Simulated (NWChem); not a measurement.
# Energy and gradient calculation, with input and output: GeH$_{2}$

System: GeH$_{2}$.
Method: SVWN5/STO-3G, RKS (NWChem 7.3.0).

The run did not end well. The geometry comes from this level: PBE0-D4/def2-TZVP.

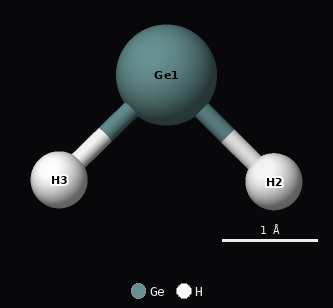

Fig. 1: The structure as given in the input (ball-and-stick view, seen on its broad side; atoms are numbered from 1 in the order of the input). Sticks mark near contacts. Bond lengths as drawn: Ge–H 1.59 Å.

Input:
```
start mol
title "GeH2 SVWN5"
memory 2200 mb
charge 0

geometry units angstrom noautosym nocenter noautoz
   Ge      -0.570100       0.405100      -0.263700
   H        0.783000       0.743600       0.509000
   H       -0.212900      -1.148700      -0.245300
end

basis spherical bse
   Ge library STO-3G
   H library STO-3G
end

dft
   xc slater vwn_5
   grid xfine
   convergence energy 1e-08
   iterations 100
   mulliken
   noprint "final vectors analysis"
end

task dft gradient
```

Run on 1 thread of Intel Xeon (Sapphire Rapids), 16 GiB of memory available, shared host.

Run as:
```bash
nwchem mol.nw > mol.out
```

The program's output:
```
Northwest Computational Chemistry Package (NWChem) 7.3.0
             --------------------------------------------------------

           Job information
           ---------------

    nwchem branch   = 7.3.0
    use scalapack   = T
    input           = mol.nw
    prefix          = mol.
    data base       = ./mol.db
    status          = startup
    nproc           =        1

           Memory information
           ------------------

    heap     =     72089598 doubles =      550.0 Mbytes
    stack    =     72089595 doubles =      550.0 Mbytes
    global   =    144179200 doubles =     1100.0 Mbytes (distinct from heap & stack)
    total    =    288358393 doubles =     2200.0 Mbytes
    verify   = yes
    hardfail = no

           Directory information
           ---------------------

  0 permanent = .
  0 scratch   = .

                                NWChem Input Module
                                -------------------

                                    GeH2 SVWN5
                                    ----------

 Scaling coordinates for geometry "geometry" by  1.889725989
 (inverse scale =  0.529177249)

                             Geometry "geometry" -> ""
                             -------------------------

 Output coordinates in angstroms (scale by  1.889725989 to convert to a.u.)

  No.       Tag          Charge          X              Y              Z
 ---- ---------------- ---------- -------------- -------------- --------------
    1 Ge                  32.0000    -0.57010000     0.40510000    -0.26370000
    2 H                    1.0000     0.78300000     0.74360000     0.50900000
    3 H                    1.0000    -0.21290000    -1.14870000    -0.24530000

      Atomic Mass
      -----------

      Ge                73.921900
      H                  1.007825

 Effective nuclear repulsion energy (a.u.)      21.4737035835

            Nuclear Dipole moment (a.u.)
            ----------------------------
        X                 Y               Z
 ---------------- ---------------- ----------------
   -33.3973163688    23.7313679372   -15.4479430388

            XYZ format geometry
            -------------------
     3
 geometry
 Ge                   -0.57010000     0.40510000    -0.26370000
 H                     0.78300000     0.74360000     0.50900000
 H                    -0.21290000    -1.14870000    -0.24530000

 ==============================================================================
                                internuclear distances
 ------------------------------------------------------------------------------
       center one      |      center two      | atomic units |  angstroms
 ------------------------------------------------------------------------------
    2 H                |   1 Ge               |     3.01323  |     1.59453
    3 H                |   1 Ge               |     3.01305  |     1.59444
 ------------------------------------------------------------------------------
                         number of included internuclear distances:          2
 ==============================================================================

 ==============================================================================
                                 internuclear angles
 ------------------------------------------------------------------------------
        center 1       |       center 2       |       center 3       |  degrees
 ------------------------------------------------------------------------------
    2 H                |   1 Ge               |   3 H                |    90.64
 ------------------------------------------------------------------------------
                            number of included internuclear angles:          1
 ==============================================================================

                      Basis "ao basis" -> "" (spherical)
                      -----
  [basis functions not shown]

 Summary of "ao basis" -> "" (spherical)
 ------------------------------------------------------------------------------
       Tag                 Description            Shells   Functions and Types
 ---------------- ------------------------------  ------  ---------------------
 Ge                          STO-3G                  8       18   4s3p1d
 H                           STO-3G                  1        1   1s

                                 NWChem DFT Module
                                 -----------------

                                    GeH2 SVWN5

 Summary of "ao basis" -> "ao basis" (spherical)
 ------------------------------------------------------------------------------
       Tag                 Description            Shells   Functions and Types
 ---------------- ------------------------------  ------  ---------------------
 Ge                          STO-3G                  8       18   4s3p1d
 H                           STO-3G                  1        1   1s

  Caching 1-el integrals
  itol2e modified to match energy
  convergence criterion.
  tol_rho modified to match energy
  convergence criterion.

            General Information
            -------------------
          SCF calculation type: DFT
          Wavefunction type:  closed shell.
          No. of atoms     :     3
          No. of electrons :    34
           Alpha electrons :    17
            Beta electrons :    17
          Charge           :     0
          Spin multiplicity:     1
          Use of symmetry is: off; symmetry adaption is: off
          Maximum number of iterations: 100
          AO basis - number of functions:    20
                     number of shells:    10
          Convergence on energy requested:  1.00D-08
          Convergence on density requested:  1.00D-05
          Convergence on gradient requested:  5.00D-04

              XC Information
              --------------
                        Slater Exchange Functional  1.000 local
                      VWN V Correlation Functional  1.000 local

             Grid Information
             ----------------
          Grid used for XC integration:  xfine
          Radial quadrature: Mura-Knowles
          Angular quadrature: Lebedev.
          Tag              B.-S. Rad. Rad. Pts. Rad. Cut. Ang. Pts.
          ---              ---------- --------- --------- ---------
          Ge                  1.25      160           7.0      1454
          H                   0.35      100           8.0      1202
          Grid pruning is: on
          Number of quadrature shells:   360
          Spatial weights used:  Erf1

          Convergence Information
          -----------------------
          Convergence aids based upon iterative change in
          total energy or number of iterations.
          Levelshifting, if invoked, occurs when the
          HOMO/LUMO gap drops below (HL_TOL):  1.00D-02
          DIIS, if invoked, will attempt to extrapolate
          using up to (NFOCK): 10 stored Fock matrices.

                    Damping( 0%)  Levelshifting(0.5)       DIIS
                  --------------- ------------------- ---------------
          dE  on:    start            ASAP                start
          dE off:    2 iters        100 iters           100 iters

      Screening Tolerance Information
      -------------------------------
          Density screening/tol_rho:  1.00D-11
          AO Gaussian exp screening on grid/accAOfunc:  18
          CD Gaussian exp screening on grid/accCDfunc:  20
          XC Gaussian exp screening on grid/accXCfunc:  20
          Schwarz screening/accCoul:  1.00D-09

      Superposition of Atomic Density Guess
      -------------------------------------

 Sum of atomic energies:       -2052.55466010

      Non-variational initial energy
      ------------------------------

 Total energy =   -2052.262570
 1-e energy   =   -2930.191701
 2-e energy   =     856.455427
 HOMO         =      -0.084658
 LUMO         =       0.108403

   Time after variat. SCF:      0.1

     ---------------------------------------------
      Total Density - Mulliken Population Analysis
     ---------------------------------------------

    Atom       Charge   Shell Charges
 -----------   ------   -------------------------------------------------------
    1 Ge  32    31.52   2.00  2.00  6.00  2.00  5.93  1.82  1.79  9.98
    2 H    1     1.24   1.24
    3 H    1     1.24   1.24
   Time prior to 1st pass:      0.1

 Grid_pts file          = ./mol.gridpts.0
 Record size in doubles =  12289        No. of grid_pts per rec  =   3070
 Max. records in memory =    189        Max. recs in file   = *********

           Memory utilization after 1st SCF pass:
           Heap Space remaining (MW):       36.21            36211270
          Stack Space remaining (MW):       72.09            72089356

   convergence    iter        energy       DeltaE   RMS-Dens  Diis-err    time
 ---------------- ----- ----------------- --------- --------- ---------  ------
 d= 0,ls=0.0,diis     1  -2050.6850767433 -2.07D+03  1.69D-01  1.88D-01     0.2
 Grid integrated density:      34.000000480980
 Requested integration accuracy:   0.10E-07
 d= 0,ls=0.0,diis     2  -2048.7982534976  1.89D+00  1.59D-01  4.99D+00     0.3
 d= 0,ls=0.0,diis     3  -2050.7086634006 -1.91D+00  2.18D-02  8.41D-02     0.4
 d= 0,ls=0.0,diis     4  -2050.7271027381 -1.84D-02  1.53D-01  7.74D-03     0.5
 d= 0,ls=0.5,diis     5  -2049.0965549098  1.63D+00  2.57D-04  2.28D+00     0.6
  Resetting Diis
 d= 0,ls=0.5,diis     6  -2049.0942762042  2.28D-03  9.55D-05  2.30D+00     0.7
 d= 0,ls=0.5,diis     7  -2049.0935351822  7.41D-04  1.59D-01  2.31D+00     0.8
 d= 0,ls=0.5,diis     8  -2050.6021155610 -1.51D+00  1.92D-02  8.60D-01     0.9
 d= 0,ls=0.5,diis     9  -2050.6795344561 -7.74D-02  1.36D-02  2.51D-01     1.0
 d= 0,ls=0.5,diis    10  -2050.7096169145 -3.01D-02  7.01D-03  6.54D-02     1.1
 d= 0,ls=0.5,diis    11  -2050.7184145264 -8.80D-03  5.21D-03  3.40D-02     1.2
 d= 0,ls=0.5,diis    12  -2050.7230266873 -4.61D-03  5.14D-03  1.82D-02     1.3
 d= 0,ls=0.5,diis    13  -2050.7263008501 -3.27D-03  3.72D-03  7.43D-03     1.4
 d= 0,ls=0.5,diis    14  -2050.7278672062 -1.57D-03  2.48D-03  3.22D-03     1.5
 d= 0,ls=0.5,diis    15  -2050.7285776454 -7.10D-04  1.71D-03  1.57D-03     1.5
 d= 0,ls=0.5,diis    16  -2050.7289329488 -3.55D-04  1.32D-03  8.37D-04     1.6
 d= 0,ls=0.5,diis    17  -2050.7291431523 -2.10D-04  1.16D-03  4.70D-04     1.7
 d= 0,ls=0.5,diis    18  -2050.7292922162 -1.49D-04  1.13D-03  2.54D-04     1.8
 d= 0,ls=0.5,diis    19  -2050.7294135505 -1.21D-04  8.11D-04  1.52D-04     1.9
 d= 0,ls=0.5,diis    20  -2050.7294900425 -7.65D-05  1.06D-03  1.45D-04     2.0
 d= 0,ls=0.5,diis    21  -2050.7295903089 -1.00D-04  5.49D-04  9.86D-05     2.1
 d= 0,ls=0.5,diis    22  -2050.7295842041  6.10D-06  3.56D-04  2.82D-04     2.2
 d= 0,ls=0.5,diis    23  -2050.7295885076 -4.30D-06  3.61D-04  3.38D-04     2.3
 d= 0,ls=0.5,diis    24  -2050.7295608385  2.77D-05  1.96D-04  5.01D-04     2.4
 d= 0,ls=0.5,diis    25  -2050.7295765328 -1.57D-05  7.42D-04  4.38D-04     2.5
 d= 0,ls=0.5,diis    26  -2050.7296657414 -8.92D-05  6.42D-04  2.11D-04     2.6
 d= 0,ls=0.5,diis    27  -2050.7295877429  7.80D-05  1.76D-03  6.53D-04     2.7
 d= 0,ls=0.5,diis    28  -2050.7297894921 -2.02D-04  1.08D-03  1.20D-04     2.8
 d= 0,ls=0.5,diis    29  -2050.7298864429 -9.70D-05  7.87D-04  9.20D-05     2.9
 d= 0,ls=0.5,diis    30  -2050.7299484735 -6.20D-05  6.18D-04  1.07D-04     3.0
 d= 0,ls=0.5,diis    31  -2050.7299877553 -3.93D-05  9.33D-04  1.50D-04     3.1
 d= 0,ls=0.5,diis    32  -2050.7299043577  8.34D-05  7.00D-04  6.21D-04     3.2
 d= 0,ls=0.5,diis    33  -2050.7298101302  9.42D-05  3.10D-04  9.49D-04     3.3
 d= 0,ls=0.5,diis    34  -2050.7297776445  3.25D-05  3.34D-04  9.21D-04     3.4
 d= 0,ls=0.5,diis    35  -2050.7298361630 -5.85D-05  7.02D-04  5.92D-04     3.5
 d= 0,ls=0.5,diis    36  -2050.7297175732  1.19D-04  5.70D-04  1.14D-03     3.6
 d= 0,ls=0.5,diis    37  -2050.7296361475  8.14D-05  3.76D-04  1.30D-03     3.7
 d= 0,ls=0.5,diis    38  -2050.7296007727  3.54D-05  8.89D-04  1.24D-03     3.8
 d= 0,ls=0.5,diis    39  -2050.7297558373 -1.55D-04  1.57D-03  5.34D-04     3.9
 d= 0,ls=0.5,diis    40  -2050.7299494646 -1.94D-04  1.18D-03  1.64D-04     4.0
 d= 0,ls=0.5,diis    41  -2050.7300596009 -1.10D-04  5.22D-04  9.93D-05     4.1
 d= 0,ls=0.5,diis    42  -2050.7300745217 -1.49D-05  8.19D-04  1.98D-04     4.2
 d= 0,ls=0.5,diis    43  -2050.7301472577 -7.27D-05  7.69D-04  1.11D-04     4.3
 d= 0,ls=0.5,diis    44  -2050.7302079825 -6.07D-05  9.87D-04  9.08D-05     4.4
 d= 0,ls=0.5,diis    45  -2050.7301172954  9.07D-05  5.56D-04  5.73D-04     4.5
 d= 0,ls=0.5,diis    46  -2050.7300510219  6.63D-05  7.02D-04  7.58D-04     4.6
 d= 0,ls=0.5,diis    47  -2050.7299449892  1.06D-04  5.39D-04  1.11D-03     4.7
 d= 0,ls=0.5,diis    48  -2050.7298690213  7.60D-05  5.15D-04  1.24D-03     4.8
 d= 0,ls=0.5,diis    49  -2050.7298026302  6.64D-05  3.91D-04  1.34D-03     4.9
 d= 0,ls=0.5,diis    50  -2050.7297643751  3.83D-05  2.40D-04  1.32D-03     5.0
 d= 0,ls=0.5,diis    51  -2050.7297671938 -2.82D-06  5.81D-04  1.17D-03     5.1
 d= 0,ls=0.5,diis    52  -2050.7296725645  9.46D-05  3.01D-04  1.52D-03     5.2
 d= 0,ls=0.5,diis    53  -2050.7297257668 -5.32D-05  5.82D-04  1.09D-03     5.3
 d= 0,ls=0.5,diis    54  -2050.7298293100 -1.04D-04  1.25D-03  6.65D-04     5.4
 d= 0,ls=0.5,diis    55  -2050.7300003202 -1.71D-04  9.63D-04  2.32D-04     5.5
 d= 0,ls=0.5,diis    56  -2050.7300988654 -9.85D-05  1.40D-03  1.39D-04     5.6
 d= 0,ls=0.5,diis    57  -2050.7302137799 -1.15D-04  1.63D-03  9.04D-05     5.7
 d= 0,ls=0.5,diis    58  -2050.7303082149 -9.44D-05  1.10D-03  1.94D-04     5.8
 d= 0,ls=0.5,diis    59  -2050.7302974655  1.07D-05  4.55D-04  2.13D-04     5.9
 d= 0,ls=0.5,diis    60  -2050.7303248536 -2.74D-05  3.42D-04  1.32D-04     6.1
 d= 0,ls=0.5,diis    61  -2050.7303302360 -5.38D-06  6.00D-04  1.79D-04     6.2
 d= 0,ls=0.5,diis    62  -2050.7302718389  5.84D-05  4.05D-04  4.59D-04     6.3
 d= 0,ls=0.5,diis    63  -2050.7302258171  4.60D-05  1.69D-04  5.88D-04     6.4
 d= 0,ls=0.5,diis    64  -2050.7302495908 -2.38D-05  7.74D-05  4.19D-04     6.5
 d= 0,ls=0.5,diis    65  -2050.7302421741  7.42D-06  4.23D-04  4.65D-04     6.6
 d= 0,ls=0.5,diis    66  -2050.7301827330  5.94D-05  4.38D-04  7.10D-04     6.7
 d= 0,ls=0.5,diis    67  -2050.7301235196  5.92D-05  3.61D-04  8.78D-04     6.8
 d= 0,ls=0.5,diis    68  -2050.7300786447  4.49D-05  4.75D-04  9.54D-04     6.9
 d= 0,ls=0.5,diis    69  -2050.7300142451  6.44D-05  4.57D-04  1.13D-03     7.0
 d= 0,ls=0.5,diis    70  -2050.7299562803  5.80D-05  6.38D-04  1.24D-03     7.1
 d= 0,ls=0.5,diis    71  -2050.7300719980 -1.16D-04  2.78D-04  6.23D-04     7.2
 d= 0,ls=0.5,diis    72  -2050.7301075212 -3.55D-05  5.79D-04  5.56D-04     7.3
 d= 0,ls=0.5,diis    73  -2050.7301837264 -7.62D-05  5.19D-04  3.32D-04     7.4
 d= 0,ls=0.5,diis    74  -2050.7302385437 -5.48D-05  2.51D-04  2.39D-04     7.5
 d= 0,ls=0.5,diis    75  -2050.7302163517  2.22D-05  3.34D-04  4.14D-04     7.6
 d= 0,ls=0.5,diis    76  -2050.7301739118  4.24D-05  3.51D-04  5.97D-04     7.7
 d= 0,ls=0.5,diis    77  -2050.7301261783  4.77D-05  2.54D-04  7.46D-04     7.8
 d= 0,ls=0.5,diis    78  -2050.7300948720  3.13D-05  2.60D-04  7.95D-04     7.9
 d= 0,ls=0.5,diis    79  -2050.7301369072 -4.20D-05  1.09D-04  5.56D-04     8.0
 d= 0,ls=0.5,diis    80  -2050.7301462987 -9.39D-06  1.22D-04  5.44D-04     8.1
 d= 0,ls=0.5,diis    81  -2050.7301602902 -1.40D-05  7.03D-04  5.04D-04     8.2
 d= 0,ls=0.5,diis    82  -2050.7302459808 -8.57D-05  4.12D-04  2.31D-04     8.3
 d= 0,ls=0.5,diis    83  -2050.7302812189 -3.52D-05  4.62D-04  2.08D-04     8.4
 d= 0,ls=0.5,diis    84  -2050.7303192138 -3.80D-05  3.00D-04  1.59D-04     8.5
 d= 0,ls=0.5,diis    85  -2050.7303336999 -1.45D-05  2.10D-04  1.83D-04     8.6
 d= 0,ls=0.5,diis    86  -2050.7303335852  1.15D-07  2.35D-04  2.36D-04     8.7
 d= 0,ls=0.5,diis    87  -2050.7303155987  1.80D-05  2.92D-04  3.35D-04     8.8
 d= 0,ls=0.5,diis    88  -2050.7302863950  2.92D-05  8.32D-05  4.50D-04     8.9
 d= 0,ls=0.5,diis    89  -2050.7302919220 -5.53D-06  4.38D-04  3.94D-04     9.0
 d= 0,ls=0.5,diis    90  -2050.7302336917  5.82D-05  4.63D-04  6.39D-04     9.1
 d= 0,ls=0.5,diis    91  -2050.7301723202  6.14D-05  2.11D-04  8.21D-04     9.2
 d= 0,ls=0.5,diis    92  -2050.7301610344  1.13D-05  1.57D-04  7.50D-04     9.3
 d= 0,ls=0.5,diis    93  -2050.7301578404  3.19D-06  1.45D-04  7.02D-04     9.4
 d= 0,ls=0.5,diis    94  -2050.7301495872  8.25D-06  1.62D-04  7.00D-04     9.5
 d= 0,ls=0.5,diis    95  -2050.7301703676 -2.08D-05  7.95D-05  5.81D-04     9.6
 d= 0,ls=0.5,diis    96  -2050.7301772925 -6.92D-06  4.01D-05  5.60D-04     9.7
 d= 0,ls=0.5,diis    97  -2050.7301782073 -9.15D-07  3.50D-05  5.59D-04     9.8
 d= 0,ls=0.5,diis    98  -2050.7301771022  1.11D-06  1.35D-04  5.60D-04     9.9
 d= 0,ls=0.5,diis    99  -2050.7301943911 -1.73D-05  4.77D-05  4.86D-04    10.0
 d= 0,ls=0.5,diis   100  -2050.7301978065 -3.42D-06  9.49D-05  4.91D-04    10.1

      Calculation failed to converge
      ------------------------------

         Total DFT energy =    -2050.730208472077
      One electron energy =    -2923.717634040110
           Coulomb energy =      928.604920999064
    Exchange-Corr. energy =      -77.091199014507
 Nuclear repulsion energy =       21.473703583477

 Numeric. integr. density =       33.999999929635

     Total iterative time =     10.1s

     ---------------------------------------------
      Total Density - Mulliken Population Analysis
     ---------------------------------------------

    Atom       Charge   Shell Charges
 -----------   ------   -------------------------------------------------------
    1 Ge  32    31.82   2.00  2.00  6.00  2.00  5.92  1.87  2.20  9.84
    2 H    1     1.09   1.09
    3 H    1     1.09   1.09

     -------------------------------------------
      Total Density - Lowdin Population Analysis
     -------------------------------------------

    Atom       Charge   Shell Charges
 -----------   ------   -------------------------------------------------------
    1 Ge  32    31.79   2.00  2.00  5.99  2.00  5.88  1.80  2.28  9.84
    2 H    1     1.11   1.11
    3 H    1     1.11   1.11

 center of mass
 --------------
 x =  -1.03443848 y =   0.73504828 z =  -0.47847996

 moments of inertia (a.u.)
 ------------------
          11.151068046924           0.249797380714          -3.721935295412
           0.249797380714           9.029002903106          -0.884379951609
          -3.721935295412          -0.884379951609          15.939735245365

     Multipole analysis of the density
     ---------------------------------

     L   x y z        total         alpha         beta         nuclear
     -   - - -        -----         -----         ----         -------
     0   0 0 0     -0.000000    -17.000000    -17.000000     34.000000

     1   1 0 0      0.208251     16.802784     16.802784    -33.397316
     1   0 1 0     -0.148929    -11.940148    -11.940148     23.731368
     1   0 0 1      0.094592      7.771268      7.771268    -15.447943

     2   2 0 0    -13.529878    -26.510896    -26.510896     39.491914
     2   1 1 0      0.665996     12.052380     12.052380    -23.438764
     2   1 0 1     -1.537585    -10.163376    -10.163376     18.789166
     2   0 2 0    -13.778885    -19.609297    -19.609297     25.439709
     2   0 1 1     -0.004521      4.922464      4.922464     -9.849450
     2   0 0 2    -11.387897    -10.237162    -10.237162      9.086427

 ------------------------------------------------------------------------
 dft gradient failed                                                                                0
 ------------------------------------------------------------------------
 ------------------------------------------------------------------------
  current input line :
    26: task dft gradient
 ------------------------------------------------------------------------
 ------------------------------------------------------------------------
 This type of error is most commonly associated with calculations not reaching convergence criteria
 ------------------------------------------------------------------------

0:dft gradient failed:Received an Error in Communication
  Errorcode: -1
```

What the run reported:

- outcome: not converged
- basis functions: 20
- wall time: 11 s
- peak memory: 0.12 GiB

What went wrong:

The run did not converge. Its last values are not results. Notes on the run: dft gradient failed.
